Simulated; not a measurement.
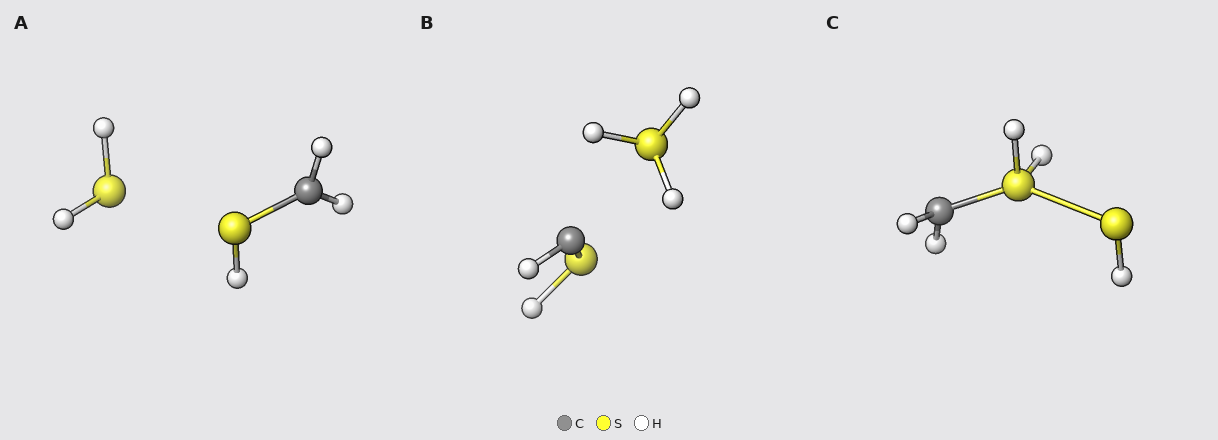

3 stationary structures of one formula. The species has charge +1 and is a spin singlet. Geometries: PBE-D4/def2-SVP. Electronic energies: PBE-D4/def2-SVP, without zero-point energy. No frequency run is at hand to confirm each as a minimum. Each is one conformer, not always the lowest.

Which structure is the most stable?

A is lowest (C1); B lies 50.5 kcal/mol above it, C lies 59.9 kcal/mol above it (C1).

Run times: 3 timed runs behind this (inputs of 8 atoms) took 18 to 56 s of wall time each, on 2 threads of Arm Neoverse V1. The hosts were shared, and the program was a development build.
